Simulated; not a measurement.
# Zn: further runs on a relaxed guess

The task, for Zn: see whether it has a gap, which orbitals make up the states near it and how charge is shared, tighten the relaxation, test it by its phonons and see how the gap depends on the functional.

Computed with an electronic-structure code (DFT PBE, scalar-relativistic, plane waves, PAW, unless a step names another level, unless a step's input says otherwise).

3 further runs of the same task are left out: 2 that didn't finish, 1 set aside as unsound or not needed.

## 1. The system as given

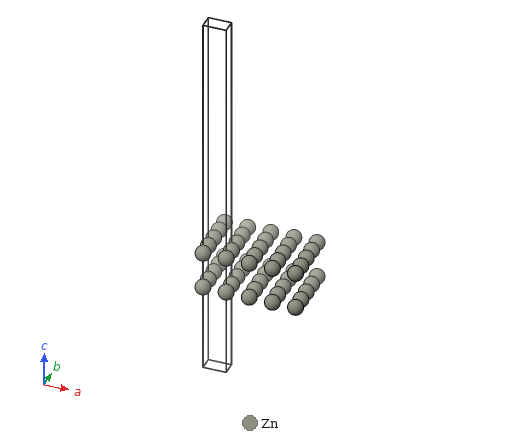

The starting structure, seen slightly off an axis (zinc grey). 4×4×1 cells are drawn. Atoms on the faces are drawn again on the opposite ones.

As a file:

```cif
data_structure
_symmetry_space_group_name_H-M 'P 1'
_symmetry_Int_Tables_number 1
_cell_length_a 2.5575
_cell_length_b 2.5575
_cell_length_c 29.9065
_cell_angle_alpha 90.000
_cell_angle_beta 90.000
_cell_angle_gamma 120.000
_cell_volume 169.40
loop_
_atom_site_label
_atom_site_type_symbol
_atom_site_fract_x
_atom_site_fract_y
_atom_site_fract_z
_atom_site_occupancy
Zn1 Zn 0.00000 0.00000 0.33372 1
Zn2 Zn 0.00000 0.00000 0.23472 1
```

The cell was relaxed beforehand at this level, from a generated guess; it needn't be the stable form of this composition. At a tolerance of 0.05 Å it has layer group p6/mmm (No. 80); it has 2.83 Å²/atom, an uncorrected energy of +0.18 eV/atom over the standard state.

Only a and b are periodic; c spans vacuum, so the box's volume, pressure and space group aren't properties of the sheet.

## 2. Static run: bands, density of states and charges

input.yaml

```yaml
crystal:
  lattice:
    - [2.5574698433, 2.699e-07, 0.0]
    - [-1.2787351554, 2.2148337188, 0.0]
    - [0.0, 0.0, 29.9064687634]
  atoms:
    - { symbol: Zn, position: [0.0, 0.0, 0.3337210826] }
    - { symbol: Zn, position: [0.0, 0.0, 0.2347178106] }
  periodic: [true, true, false]
basis:
  ecutwfc: 420
kpoints:
  mp_grid: { grid: [24, 24, 1] }
  band_path:
    path:
      - [0.0, 0.0, 0.0]
      - [0.5, 0.0, 0.0]
      - [0.33333333, 0.33333333, 0.0]
      - [0.0, 0.0, 0.0]
    npoints: 14
hamiltonian:
  xc: pbe
scf:
  occupations: { method: gaussian, width: 0.1 }
  n_extra_bands: 6
output:
  forces: true
  stress: true
  eigenvalues: true
  populations: true
  dos: { projected: true, de: 0.02, nscf_kmesh: { grid: [29, 29, 1] } }
  bader: true
  write_density: true
  write_potential: true
  elf: true
  volumetric_format: npy
```

Started as:

```bash
> dft run input.yaml --threads 1 --pin off --max-ram 2048MiB --backend cpu --events-out ev --progress --plain --runs-dir out
```

Log:

```text
Warning: RAYON_NUM_THREADS=1 ignored (pool sized by the plan → 1); use --threads N
scf.n_extra_bands = 6 over 12 filled bands (N_el = 24.0): the run solves 18 bands
Engine: dft, x86_64-unknown-linux-gnu
Pseudopotentials: kind: paw
Pseudopotential: Zn, paw, valence charge 12, recommended cutoff 420 eV (normal), Zn.paw
Functional definition: PBE
  parameter kappa = 0.804
  parameter beta = 0.06672455060314922
  exchange = pbe_x(kappa = kappa, mu = beta*pi^2/3)
  correlation = pbe_c(beta = beta)
Crystal: 2 atoms, lattice volume = 169.401 Å³
Basis set: ecut = 420 eV, 3393 PW (Γ), exchange–correlation on 36×36×400 points (8 copies of the dense FFT grid, shifted against one another)
Bands: 18, of which v1, the nominal top of the filled ones, is band 12 counted from 1 (11 counted from 0)
Symmetry: 24 space group operations
Space group: P6/mmm (ITA 191), of the structure as read, at distance tolerance 5.5e-5 Å
k-points: 61 of 576
Non-local potential: Zn, projectors of the file, l = 0: 2, l = 1: 2, l = 2: 3, l = 3: 1
PAW form: soft (Blöchl's): semilocal exchange-correlation on the pseudo side does not see the compensation charge
PAW one-centre angular grid: Zn, 590 points (default); XC on 64 Gauss nodes
Initial density: superposition of atomic densities (neutral atoms: chi_scale 0, normalization atom), corrected by the library's trained network
Initial wavefunctions: pseudopotential atomic-orbital guess
Functional: x = pbe(κ = 0.804, μ = 0.2195149727645171), c = pbe(β = 0.06672455060314922)
SCF iter   1: F=—  HF=-6637.721407 eV  |F-HF|=—  |Δ(HF+E_count)|=         —  Δρ=2.40e-3  dr2=6.10e-2  ethr=1.77e-3  ⟨swp⟩=11.5  Hψ=9021  notcnv=0  defer=2
preconditioner: auto → LDOS  [insulator: Δε(μ)=0.187 eV  Ē_g=12.044 eV  σ=0.100 eV  W_gap=0.55  n_scr=18 (ndim 8)  ℏωp=14.0 eV  f_vac=0.759  D(μ)=0.55/eV (n_scr^D=6)  ε∞_Penn≈2.3  β→1.0]
SCF iter   2: F=—  HF=-6637.727678 eV  |F-HF|=—  |Δ(HF+E_count)|=   6.27e-3  Δρ=3.72e-3  dr2=8.58e-2  ethr=2.54e-4  ⟨swp⟩=3.5  Hψ=3214  notcnv=0  defer=83
SCF iter   3: F=—  HF=-6637.709577 eV  |F-HF|=—  |Δ(HF+E_count)|=   1.81e-2  Δρ=7.97e-4  dr2=4.21e-3  ethr=2.54e-4  ⟨swp⟩=3.1  Hψ=2198  notcnv=0  defer=83
SCF iter   4: F=—  HF=-6637.709175 eV  |F-HF|=—  |Δ(HF+E_count)|=   4.02e-4  Δρ=5.97e-4  dr2=4.19e-4  ethr=1.75e-5  ⟨swp⟩=3.3  Hψ=2384  notcnv=0  defer=83
SCF iter   5: F=—  HF=-6637.709009 eV  |F-HF|=—  |Δ(HF+E_count)|=   1.65e-4  Δρ=6.25e-5  dr2=5.47e-6  ethr=1.75e-6  ⟨swp⟩=2.5  Hψ=2003  notcnv=0  defer=83
SCF iter   6: F=—  HF=-6637.709021 eV  |F-HF|=—  |Δ(HF+E_count)|=   1.19e-5  Δρ=1.67e-5  dr2=5.60e-7  ethr=2.28e-8  ⟨swp⟩=3.5  Hψ=2648  notcnv=0  defer=83
SCF iter   7: F=-6637.709022 eV  HF=-6637.709022 eV  |F-HF|=4.66e-8  |Δ(HF+E_count)|=   5.10e-7  Δρ=2.41e-6  dr2=1.01e-8  ethr=4.17e-10  ⟨swp⟩=22.6  Hψ=12904  notcnv=0
SCF 1 converged in 7 iterations: F = -6637.709022 eV  dr2 = 1.01e-8
NSCF: frozen V_eff on 43 k-points
NSCF: frozen V_eff on 85 k-points
WARN: The input density's exchange-correlation potential varies sharply where the density is thin. Do not read a vacuum level from v_tot or v_xc, or from such a field of the output density. On a cell that repeats whose density bears no net charge and no dipole along the vacuum's axis use v_es (v_loc + v_h of the components); under efield.dipole_correction with no amplitude use v_es + v_field, which holds any external_charges[].barrier, or the levels of the report's work_function block, which leave it out; under a non-zero efield.amplitude the vacuum is tilted and has no level; on a cell that repeats and bears such a dipole with no correction it is tilted too, and efield.dipole_correction with no amplitude gives each side of its ramp a level where efield: is served; in a cell that repeats whose density bears a net charge (total_charge, or a fill off its count) it is curved and has none; of a slab under crystal.periodic whose density bears no net charge use v_es, which has a level on each side, short of where the two are joined; of another it falls or rises all the way out and has none; of a slab beside external_charges read slab_vacuum_level instead, which it has where they leave it neutral. The grid or the basis barely resolves most such structure, and the values can differ between equally converged runs; as a rule a tighter scf.convergence.dr2_threshold does not remove it. Where the density itself ripples (under the LDA too) a higher basis.ecutwfc lessens it. The files hold the spikes' plane waves up to the density's cutoff. Files: v_tot and the like, and their columns of v_z.tsv (output.write_potential); v_xc and the like, and their columns of v_comp_z.tsv (output.write_potential_components); where files of the output density stand in their place, no point of their own thin density is over the threshold below, and this is of outcome.potential() and, of a run that writes arrays (npy), the arrays of these names. Measured: with its Gaussian average of σ = 0.25 Å subtracted twice, the exchange-correlation potential is over 0.1 eV at 37 of the grid points where the equally averaged density (valence and model cores) is under 1e-3 e/Å³, and 0.137 eV at the most among them, at an averaged density of 1.2e-8 e/Å³. See output.write_potential in the manual, Limitations
SCF converged after 7 iterations
Free energy (F): -6637.709022 eV
Harris-Foulkes:  -6637.709022 eV  (|F-HF|=4.66e-8)
Internal energy: -6637.706251 eV  (E = F + TS)
E sigma→0 (E₀):  -6637.707636 eV
Entropy (-TS):   -0.002771 eV (-1.385 meV/atom)
Fermi energy:    -4.062513 eV
--- Per-component energies (eV) ---
  E_band       = -260.200671
  E_kinetic    = 261.322462
  E_local      = -55872.284982  (includes V_loc(G=0)·N_el)
  E_nonlocal   = 1219.647607
  E_hartree    = 27508.246193
  E_xc         = -274.877219
  E_vxc        = -104.356195  (∫ρ·V_xc dr)
  E_paw        = -3648.132362  (= ΣΔE_a)
  E_vpaw       = -781.016228  (= ΣTr[D̂ρ^β])
  E_aug_tail   = -0.000746  (compensation charges beyond the density's cutoff)
  E_ewald      = 24168.372795
  E_smearing   = -0.002771  (= −TS)
  E_closure    = -0.000000  (closes the sum)
  Σ components = -6637.709022   (vs F -6637.709022, Δ=0.00e0)
--- Forces (eV/Å), atoms counted from 1 ---
  atom   1  Zn    -0.00000000     0.00000000    -0.00011286
  atom   2  Zn    -0.00000000    -0.00000000     0.00011286
  max |Σ_I F_I| component: 8.96e-25 eV/Å
--- 2D stress c σ (N/m, compression-positive) ---
       -0.001654      -0.000000      -0.000000
       -0.000000      -0.001654      -0.000000
        0.000000       0.000000       0.000000
  P = ½ c Tr σ = -0.0017 N/m
--- Band table (eV; the first three rows and the last of 61) ---
  k-point 0: bands = ["-13.4013", "-12.8808", "-11.6831", "-11.5739", "-11.5739", "-11.5622", "-11.5622", "-11.0208", "-11.0208", "-10.9717", "-10.9717", "-10.2189", "-6.1920", "-2.6131", "-0.3879 (-0.3963°)", "0.0508 (-0.0352°?)", "0.7590", "1.1039"]
  k-point 1: bands = ["-13.3482", "-12.8405", "-11.6745", "-11.5824", "-11.5703", "-11.5593", "-11.5477", "-11.0394", "-11.0235", "-10.9894", "-10.9740", "-10.1931", "-6.1215", "-2.5555", "-0.3351 (-0.3435°)", "0.1053 (0.0187°?)", "0.8118", "1.1584"]
  k-point 2: bands = ["-13.1923", "-12.7245", "-11.6506", "-11.6042", "-11.5927", "-11.5163", "-11.5050", "-11.0897", "-11.0389", "-11.0315", "-10.9810", "-10.1145", "-5.9138", "-2.3838", "-0.1767 (-0.1850°)", "0.2685 (0.1802°?)", "0.9701", "1.3219"]
  k-point 60: bands = ["-11.6547", "-11.6547", "-11.5465", "-11.5465", "-11.5393", "-11.5393", "-11.4531", "-11.4531", "-11.3142", "-11.0371", "-2.0017", "-2.0017", "-1.6307", "-0.7053", "-0.7053", "0.4905", "3.0508", "5.7742"]
  ° read free of the cell's end (the report's vacuum.weakly_bound_levels)
  °? not known for the slab's own: over its row's bound_up_to_ev there, or no deeper under its free states than its continued_xc_part_ev in size
--- Löwdin populations: 2 sites ---
  site symbol       q [e]
     0     Zn     11.4441
     1     Zn     11.4441
  spilling = 0.046322 (of n_electrons = 24.000000)
--- Bader charges: 2 sites ---
  site symbol  charge [e]  shift [e]
     0     Zn      0.0000     0.0000
     1     Zn      0.0000     0.0000
  estimated error of the sums over rays = 2.3e-4 e
```

Wall time 25 s (1 thread of Intel Xeon 6975P-C (Granite Rapids), shared host); peak memory 0.54 GiB.

By site:

| atom | Löwdin electrons | Bader charge (e) | Bader volume (Å³) |
| --- | --- | --- | --- |
| Zn1 | 11.44 | +0.00 | 20.6 |
| Zn2 | 11.44 | +0.00 | 20.6 |

The Löwdin counts miss 1.11 of the 24 electrons, which the atomic orbitals do not span, so they are no charges.

bands.tsv at the labelled points (eV, zero at the Fermi level; the bands nearest the Fermi level):

```
point  band 9  band 10  band 11  band 12  band 13  band 14  band 15  band 16
    Γ   -6.96    -6.91    -6.91    -6.16    -2.13     1.45     3.67     4.11
    M   -6.58    -6.58    -1.47    -0.20     0.33     2.19     4.99     7.66
    K   -7.25    -6.97     2.06     2.06     2.43     3.36     3.36     4.55
    Γ   -6.96    -6.91    -6.91    -6.16    -2.13     1.45     3.67     4.11
```

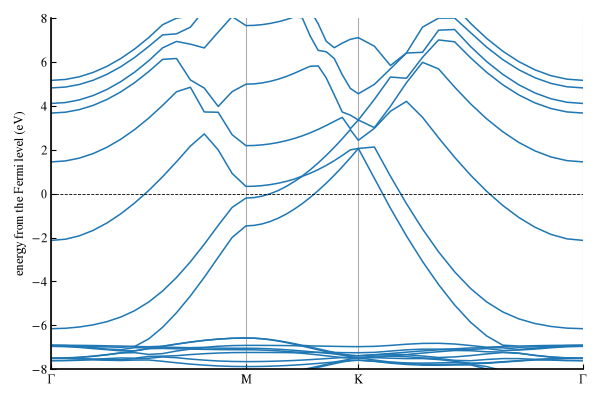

Bands along the path.

Counts of states by energy window (eV from the Fermi level), total and by projection:

| from | to | total | Zn 4s | Zn 3d |
| --- | --- | --- | --- | --- |
| -8 | -7 | 12.82 | 0.24 | 12.55 |
| -7 | -6 | 5.61 | 0.24 | 5.36 |
| -6 | -5 | 0.61 | 0.45 | 0.14 |
| -5 | -4 | 0.49 | 0.42 | 0.05 |
| -4 | -3 | 0.47 | 0.39 | 0.03 |
| -3 | -2 | 0.48 | 0.35 | 0.02 |
| -2 | -1 | 0.69 | 0.27 | 0.02 |
| -1 | 0 | 0.64 | 0.17 | 0.01 |
| 0 | 1 | 0.58 | 0.16 | 0.01 |
| 1 | 2 | 0.67 | 0.14 | 0.01 |
| 2 | 3 | 0.98 | 0.21 | 0.01 |
| 3 | 4 | 0.93 | 0.18 | 0.01 |
| 4 | 5 | 1.51 | 0.11 | 0.00 |

The solved bands begin to run out at 5.2 eV, so nothing above is shown.

Below -8 eV lie 2 or so more states.

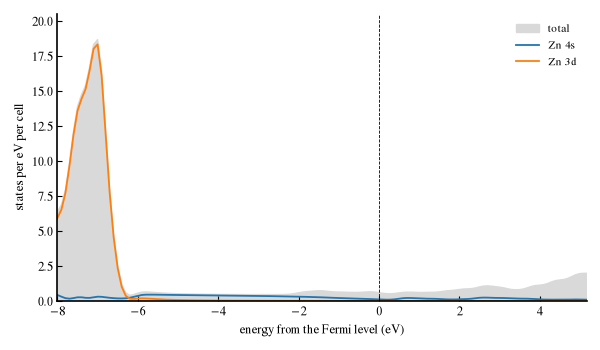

Total and projected density of states, smoothed over about 0.40 eV.

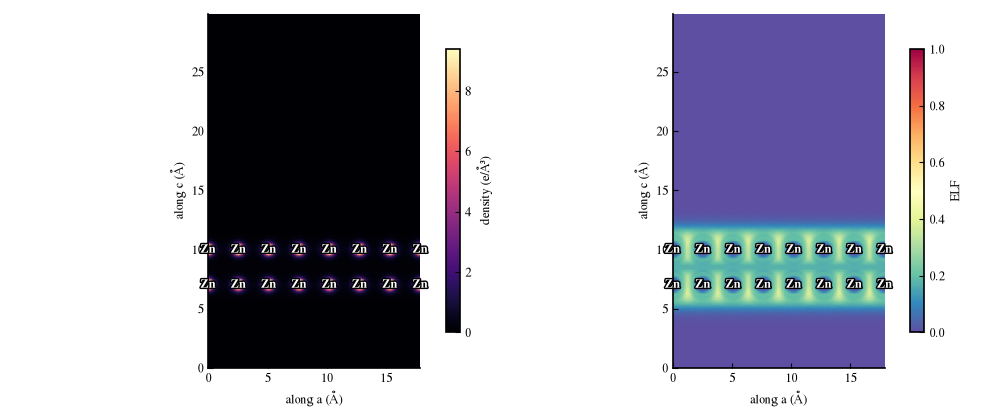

Density (left) and ELF (right) in a lattice plane of the grid's cell (edges 2.56 and 29.91 Å, at 0.000 of the third edge), which holds Zn. Only atoms in the plane are labelled; the density scale stops at 9.39 e/Å³. Both are smooth fields of the valence electrons: close to the nuclei they are not physical.

Maxima of ELF outside the ion cores: 0.46 between the atoms, 1.4 Å from Zn.

(Part 1 of 4 ends here.)
